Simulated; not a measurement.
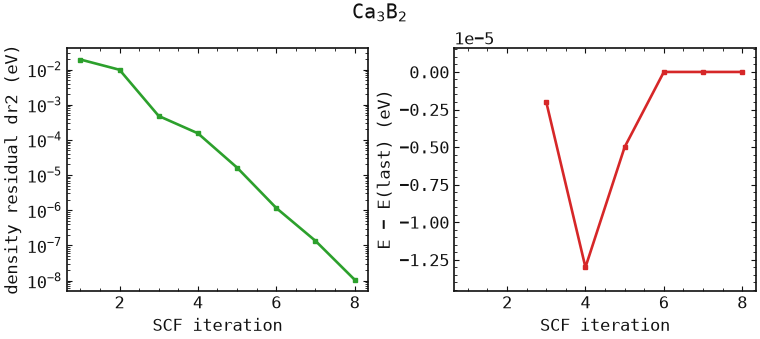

The plot shows the SCF iterations of a calculation: density residual dr2, Harris–Foulkes energy less its last value. The starting density is a sum of atomic densities corrected by a trained network. The first two energies lie far off the scale and aren't drawn.

Ca3B2 (5 atoms in the cell), run with an electronic-structure code.

```
crystal:
  lattice:
    - [3.1731699613, 1.8320305313, 3.5586463247]
    - [-3.1731699613, 1.8320305313, 3.5586463247]
    - [0.0, -3.6640610627, 3.5586463247]
  atoms:
    - { symbol: Ca, position: [0.5, 0.1855193301, 0.8144806699] }
    - { symbol: Ca, position: [0.8144806699, 0.5, 0.1855193301] }
    - { symbol: Ca, position: [0.1855193301, 0.8144806699, 0.5] }
    - { symbol: B, position: [0.3178461648, 0.3178461648, 0.3178461648] }
    - { symbol: B, position: [0.6821538352, 0.6821538352, 0.6821538352] }
basis:
  ecutwfc: 420
kpoints:
  mp_grid: { grid: [12, 11, 13] }
hamiltonian:
  xc: pbe
scf:
  occupations: { method: gaussian, width: 0.1 }
  max_iter: 80
output:
  forces: true
  eigenvalues: true
  stress: true
```

Command:
```bash
dft run input.yaml --threads 1 --pin off --max-ram 2560MiB --backend cpu --events-out ev --progress --plain --runs-dir out
```

> How did this run end?

The run converged; it took 8 iterations. The residual falls at every step.

> What is the residual at the start and at the end?

It starts near 0.02 and ends near 10⁻⁸ eV.

> Is anything amiss with this input?

The input holds an odd setting (a mesh that breaks the symmetry). The SCF closed; whether the result suffers can't be told from this run alone.

The run behind this (5 atoms in its input) took 4.2 min (wall time) on one thread of Arm Neoverse V1, with a peak memory of 1.9 GiB. The host was shared, so the time is rough. The program was a development build.
